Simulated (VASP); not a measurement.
# 1T-PtTe2 monolayer and its bilayer, part 3 of 9

Aim: relax 1T-PtTe2 monolayer, place its levels against the vacuum, then find how two sheets stack and bind.

VASP 6.6.1, plane waves and PAW; the level of theory is named at each step.

So far. Step 2 (Relaxing the monolayer): The run ended after 6 ionic steps, 0.092 eV below its first step, once forces and stress met EDIFFG = -0.015. Step 3 (A second relaxation): The start already met the threshold, so nothing moved.

### Step 4. Potential and states of the slab

Level of this step: r2SCAN with rVV10; plane waves and PAW (Pt, Te) (VASP).

A static run writes the electrostatic potential without exchange and correlation (LVHAR), which is flat in the vacuum and gives the level to count from. The dipole correction cancels the field that unlike faces would set up across the vacuum.

INCAR

```
SYSTEM = Te2Pt
PREC = Normal
ENCUT = 350
EDIFF = 1E-06
NELM = 120
ISMEAR = 0
SIGMA = 0.03
LREAL = .FALSE.
ALGO = Normal
METAGGA = R2SCAN
LUSE_VDW = .TRUE.
IVDW_NL = 2
BPARAM = 11.95
CPARAM = 0.0093
LASPH = .TRUE.
NBANDS = 17
LORBIT = 11
LWAVE = .FALSE.
LCHARG = .TRUE.
IDIPOL = 3
LDIPOL = .TRUE.
DIPOL = 0.5 0.5 0.5
LVHAR = .TRUE.
LVACPOTAV = .TRUE.
NEDOS = 1500
LELF = .TRUE.
```

POSCAR

```
Te2Pt
1.0
    3.9584153291      0.0000000000      0.0000000000
   -1.9792076646      3.4280882337      0.0000000000
    0.0000000000      0.0000000000     22.0000000000
Pt Te
1 2
Direct
    0.0000000000      0.0000000000      0.5000000000
    0.3333333333      0.6666666667      0.4360182369
    0.6666666667      0.3333333333      0.5639817631
```

KPOINTS

```
Automatic mesh
0
Gamma
9 9 1
0 0 0
```

KPOINTS_OPT

```
Line mode
14
Line-mode
Reciprocal
  0.00000000   0.00000000   0.00000000 GAMMA
  0.50000000   0.00000000   0.00000000 M

  0.50000000   0.00000000   0.00000000 M
  0.33333333   0.33333333   0.00000000 K

  0.33333333   0.33333333   0.00000000 K
  0.00000000   0.00000000   0.00000000 GAMMA
```

PAW data sets: Pt and Te (PBE family, release 64).

Command:

```
mpirun -np 4 vasp_std
```

The log of the run:

```text
[banner, memory and clock lines left out]
running    4 mpi-ranks, on    1 nodes
 distrk:  each k-point on    4 cores,    1 groups
 distr:  one band on    1 cores,    4 groups

 POSCAR found type information on POSCAR PtTe
 POSCAR found :  2 types and       3 ions
 [... a notice as in an earlier step ...]

 [... a notice as in an earlier step ...]

 LDA part: xc-table for (None), standard interpolation
|                                                                             |
|           W    W    AA    RRRRR   N    N  II  N    N   GGGG   !!!           |
|           W    W   A  A   R    R  NN   N  II  NN   N  G    G  !!!           |
|           W    W  A    A  R    R  N N  N  II  N N  N  G       !!!           |
|           W WW W  AAAAAA  RRRRR   N  N N  II  N  N N  G  GGG   !            |
|           WW  WW  A    A  R   R   N   NN  II  N   NN  G    G                |
|           W    W  A    A  R    R  N    N  II  N    N   GGGG   !!!           |
|                                                                             |
|     The number of bands has been changed from the values supplied in        |
|     The orbitals not found in the WAVECAR file will be initialized with     |
|     random numbers, which is usually adequate. For correlated               |
|     calculations, however, you should redo the groundstate calculation.     |
|     I found NBANDS = 17. Now, NBANDS = 20.                                  |
|                                                                             |

 POSCAR, INCAR and KPOINTS ok, starting setup
 FFT: planning ... GRIDC
 FFT: planning ... GRID_SOFT
 FFT: planning ... GRID
 WAVECAR not read
 entering main loop
       N       E                     dE             d eps       ncg     rms          rms(c)
Total rVV10 correction in eV:      0.7623274    30.9244809
DAV:   1     0.365007878066E+02    0.36501E+02   -0.57767E+03   480   0.584E+02
DAV:   2    -0.965492640245E+02   -0.13305E+03   -0.12597E+03   696   0.131E+02
DAV:   3    -0.107914080250E+03   -0.11365E+02   -0.11279E+02   596   0.451E+01
DAV:   4    -0.108121344592E+03   -0.20726E+00   -0.20718E+00   652   0.680E+00
DAV:   5    -0.108124057242E+03   -0.27126E-02   -0.27126E-02   712   0.783E-01    0.119E+01
Total rVV10 correction in eV:      0.7568819    30.9276202
DAV:   6    -0.102945031583E+03    0.51790E+01   -0.46796E+00   552   0.170E+01    0.803E+00
Total rVV10 correction in eV:      0.7581343    30.9268535
DAV:   7    -0.102801328487E+03    0.14370E+00   -0.10899E+00   528   0.919E+00    0.359E+00
Total rVV10 correction in eV:      0.7593832    30.9263429
DAV:   8    -0.102793230235E+03    0.80983E-02   -0.86733E-02   572   0.197E+00    0.116E+00
Total rVV10 correction in eV:      0.7606520    30.9258310
DAV:   9    -0.102781215754E+03    0.12014E-01   -0.62384E-02   532   0.200E+00    0.284E-01
Total rVV10 correction in eV:      0.7617553    30.9256884
DAV:  10    -0.102783247373E+03   -0.20316E-02   -0.67319E-03   556   0.428E-01    0.325E-01
Total rVV10 correction in eV:      0.7622742    30.9255370
DAV:  11    -0.102783628134E+03   -0.38076E-03   -0.20978E-04   624   0.857E-02    0.149E-01
Total rVV10 correction in eV:      0.7625368    30.9254004
DAV:  12    -0.102783592398E+03    0.35736E-04   -0.69663E-04   516   0.213E-01    0.224E-02
Total rVV10 correction in eV:      0.7628138    30.9252776
DAV:  13    -0.102783711047E+03   -0.11865E-03   -0.85124E-05   552   0.470E-02    0.431E-02
Total rVV10 correction in eV:      0.7629571    30.9251525
DAV:  14    -0.102783810620E+03   -0.99573E-04   -0.11105E-05   524   0.175E-02    0.102E-02
Total rVV10 correction in eV:      0.7633653    30.9248173
DAV:  15    -0.102784065950E+03   -0.25533E-03   -0.92923E-05   528   0.448E-02    0.384E-02
Total rVV10 correction in eV:      0.7634229    30.9247206
DAV:  16    -0.102784140196E+03   -0.74247E-04   -0.73478E-06   584   0.164E-02    0.177E-02
Total rVV10 correction in eV:      0.7634356    30.9246171
DAV:  17    -0.102784211492E+03   -0.71296E-04   -0.65935E-06   492   0.112E-02    0.298E-03
Total rVV10 correction in eV:      0.7634408    30.9245671
DAV:  18    -0.102784237655E+03   -0.26163E-04   -0.21345E-06   508   0.822E-03    0.956E-04
Total rVV10 correction in eV:      0.7634213    30.9245038
DAV:  19    -0.102784258473E+03   -0.20817E-04   -0.26477E-06   472   0.711E-03    0.180E-03
Total rVV10 correction in eV:      0.7634121    30.9244910
DAV:  20    -0.102784260603E+03   -0.21303E-05   -0.21595E-07   504   0.313E-03    0.153E-03
Total rVV10 correction in eV:      0.7634099    30.9244859
DAV:  21    -0.102784261131E+03   -0.52831E-06   -0.51177E-08   436   0.181E-03
|                                                                             |
|           W    W    AA    RRRRR   N    N  II  N    N   GGGG   !!!           |
|           W    W   A  A   R    R  NN   N  II  NN   N  G    G  !!!           |
|           W    W  A    A  R    R  N N  N  II  N N  N  G       !!!           |
|           W WW W  AAAAAA  RRRRR   N  N N  II  N  N N  G  GGG   !            |
|           WW  WW  A    A  R   R   N   NN  II  N   NN  G    G                |
|           W    W  A    A  R    R  N    N  II  N    N   GGGG   !!!           |
|                                                                             |
|     Did not find any points to average over, which means that no vacuum     |
|     field-free region was found. Please increase the size of  your cell     |
|     in the dimension of the dipole correction to obtain accurate            |
|     workfunction values.                                                    |
|                                                                             |

Total rVV10 correction in eV:      0.7634085    30.9244845
Total rVV10 correction in eV:      0.7634082    30.9244829
   1 F= -.10278426E+03 E0= -.10278426E+03  d E =-.609086E-12
 Start KPOINTS_OPT (optional k-point list driver)
k-point batch [1-12\42]
       N       E                     dE             ncg
DAV:   1    -0.760973720643E+01   -0.24590E+04      480
DAV:   2    -0.157541418761E+04   -0.15678E+04      628
DAV:   3    -0.173427328517E+04   -0.15886E+03      580
DAV:   4    -0.173772091273E+04   -0.34476E+01      688
DAV:   5    -0.173777328942E+04   -0.52377E-01      656
DAV:   6    -0.173777480705E+04   -0.15176E-02      732
DAV:   7    -0.173777485890E+04   -0.51855E-04      656
DAV:   8    -0.173777486118E+04   -0.22812E-05      588
DAV:   9    -0.173777486129E+04   -0.10911E-06      368
[...]
k-point batch [37-42\42]
       N       E                     dE             ncg
DAV:   1     0.254877769074E+04   -0.36200E+03      240
DAV:   2     0.177988506406E+04   -0.76889E+03      324
DAV:   3     0.169519266399E+04   -0.84692E+02      292
DAV:   4     0.169327728172E+04   -0.19154E+01      364
DAV:   5     0.169325280252E+04   -0.24479E-01      332
DAV:   6     0.169325194079E+04   -0.86173E-03      376
DAV:   7     0.169325190545E+04   -0.35335E-04      336
DAV:   8     0.169325190371E+04   -0.17412E-05      360
DAV:   9     0.169325190366E+04   -0.57143E-07      184
```

The job ended after 49 s (4 MPI ranks of AMD EPYC 9R45, shared host; peak memory 0.66 GiB; 3 min of CPU time).

OUTCAR, selected parts (step 4):

```text
The static configuration has the point symmetry D_3d.

 Found     12 irreducible k-points:

   k-points           NKPTS =     12   k-points in BZ     NKDIM =     12   number of bands    NBANDS=     20

   NELECT =      22.0000    total number of electrons

 E-fermi :  -1.5690

 k-point     1 :       0.0000    0.0000    0.0000
  band No.  band energies     occupation
    ...
      7      -5.3630      2.00000
      8      -3.8593      2.00000
      9      -2.5270      2.00000
     10      -1.7044      2.00000
     11      -1.7044      2.00000
     12       0.8292      0.00000
     13       0.8292      0.00000
     14       2.6286      0.00000
     15       2.7912      0.00000
     16       3.3732      0.00000
    ...

 k-point     2 :       0.1111    0.0000    0.0000
  band No.  band energies     occupation
    ...
      7      -5.4257      2.00000
      8      -4.0877      2.00000
      9      -2.3349      2.00000
     10      -2.1514      2.00000
     11      -1.8323      2.00000
     12      -0.0249      0.00000
     13       0.6295      0.00000
     14       2.9307      0.00000
     15       3.1390      0.00000
     16       3.6523      0.00000
    ...

  Total        0.0321560      0.0321560     -0.0544106     -0.0000000      0.0000000      0.0000000
  in kB        0.1725744      0.1725744     -0.2920102     -0.0000000      0.0000000      0.0000000
  external PRESSURE =       0.0177129 kB  Pullay stress =       0.0000000 kB

 POSITION                                       TOTAL-FORCE (eV/Angst)
 -----------------------------------------------------------------------------------
      0.00000      0.00000     11.00000         0.000000      0.000000      0.000000
     -0.00000      2.28539      9.59240         0.000000      0.000000     -0.013938
      1.97921      1.14270     12.40760        -0.000000      0.000000      0.013938
 -----------------------------------------------------------------------------------
    total drift:                                0.000000      0.000000      0.000000

  FREE ENERGIE OF THE ION-ELECTRON SYSTEM (eV)
  ---------------------------------------------------
  free  energy   TOTEN  =      -102.7842611313 eV

  energy  without entropy=     -102.7842611313  energy(sigma->0) =     -102.78426113

 vacuum level on the upper side and lower side of the slab         3.199         3.199

[... 9 parts as in an earlier step ...]

[... 5 further parts left out ...]
```

Numbers from this step:

```yaml
fermi_energy: -1.569 eV
least_gap_on_mesh_and_path: 0.7777 eV
least_direct_gap_on_mesh_and_path: 1.353 eV
vacuum_levels: 3.199, 3.199 eV
ionisation_potentials_of_the_upper_and_lower_face: 4.903, 4.903 eV
electron_affinities_of_the_upper_and_lower_face: 4.126, 4.126 eV
```

Electronic bands along the path, in eV, zero at the valence-band top; v1 is the highest filled band, c1 the lowest empty one:

| point | v4 | v3 | v2 | v1 | c1 | c2 | c3 | c4 |
| --- | --- | --- | --- | --- | --- | --- | --- | --- |
| Γ | -2.15 | -0.82 | 0.00 | 0.00 | 2.53 | 2.53 | 4.33 | 4.50 |
| M | -3.18 | -2.81 | -2.18 | -1.86 | 1.79 | 2.20 | 3.41 | 5.39 |
| K | -3.42 | -2.78 | -1.84 | -1.84 | 1.12 | 1.12 | 4.62 | 7.00 |
| Γ | -2.15 | -0.82 | 0.00 | 0.00 | 2.53 | 2.53 | 4.33 | 4.50 |

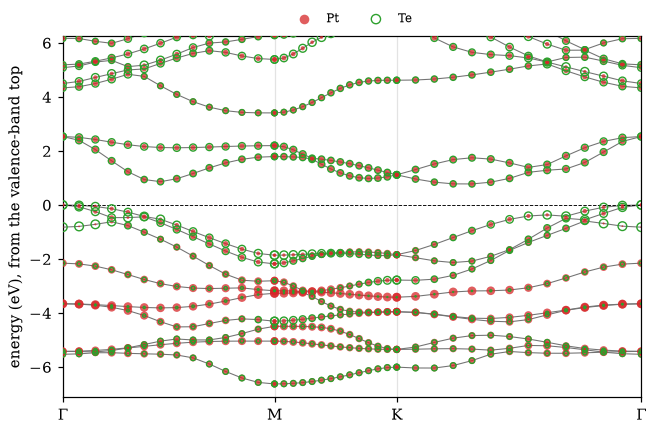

Electronic bands along the path; dots are coloured as in the legend, and their area grows with the weight.

Zero at the Fermi level. The planar average of the electrostatic potential by height:

| height (Å) | planar average of the electrostatic potential (eV) |
| --- | --- |
| 0 | 4.77 |
| 2 | 4.77 |
| 4 | 4.77 |
| 6 | 4.77 |
| 8 | 4.09 |
| 10 | -11.7 |
| 12 | -11.7 |
| 14 | 4.09 |
| 16 | 4.77 |
| 18 | 4.77 |
| 20 | 4.77 |

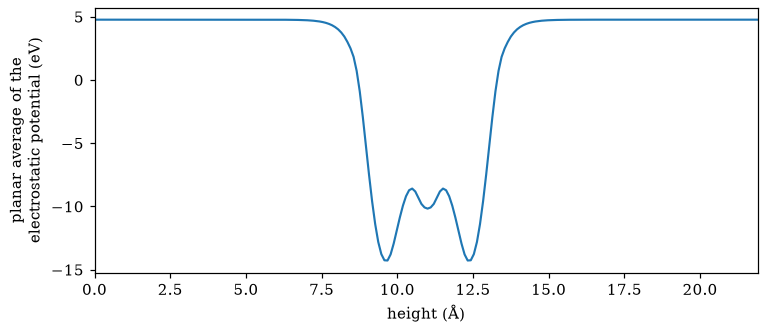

Planar average of the electrostatic potential against height.

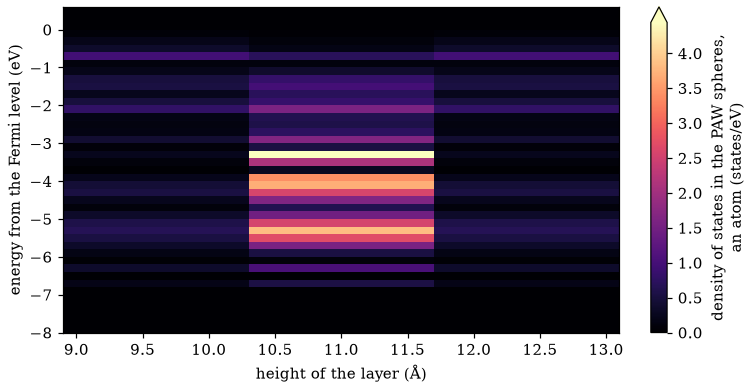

Density of states in the PAW spheres, an atom over height of the layer and energy from the Fermi level.

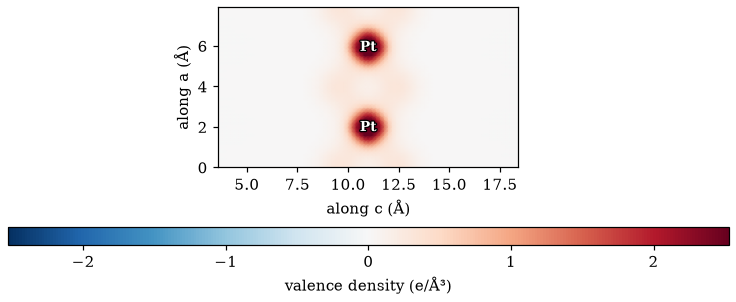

Valence density in the ca plane at fractional y = 0.000, with atoms of Pt within 0.2 Å of it. It is the smooth field of the valence electrons, not physical close to the nuclei. The map starts off the cell's origin, so that atoms lie inside it. The far vacuum is left out of the map.

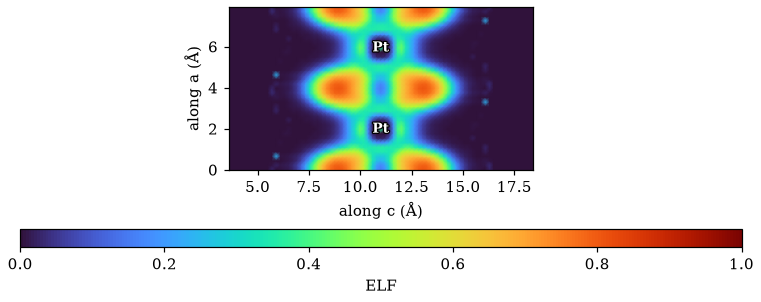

ELF in the ca plane at fractional y = 0.000, with atoms of Pt within 0.2 Å of it. It is the smooth field of the valence electrons, not physical close to the nuclei. The map starts off the cell's origin, so that atoms lie inside it. The far vacuum is left out of the map.

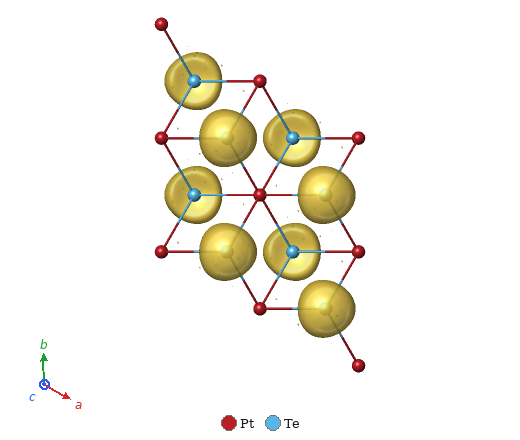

Surface of ELF = 0.85. 2×2×1 cells are drawn.

The map of layer states is cut here 0.5 eV above the Fermi level, so it leaves out the states above that.

The vacuum level lies 4.90 eV above the highest filled level at the upper face; both faces agree, as the slab has next to no dipole.

The program found no field-free point at its default tolerance, but its printed level agrees with the flat part of the planar average.

(Continued in part 4 of 9.)

[Lines on the potential files, build, host, timing and source positions are cut from VASP's logs without a mark.]

[Logs are printed without paths, hosts, clocks, repeated set-up lines and the standing remarks that a program may print on its own settings, such as how far it seeks lower states.]

[Hosts, paths, dates, database ids (printed as entryN), source tags and the programs' standing remarks are cut or masked in the printed files.]

[Runs that stopped without an error message from VASP are left out.]

[In band tables of VASP the shares of atoms and orbitals are scaled to a sum of 1 inside the atoms' spheres.]
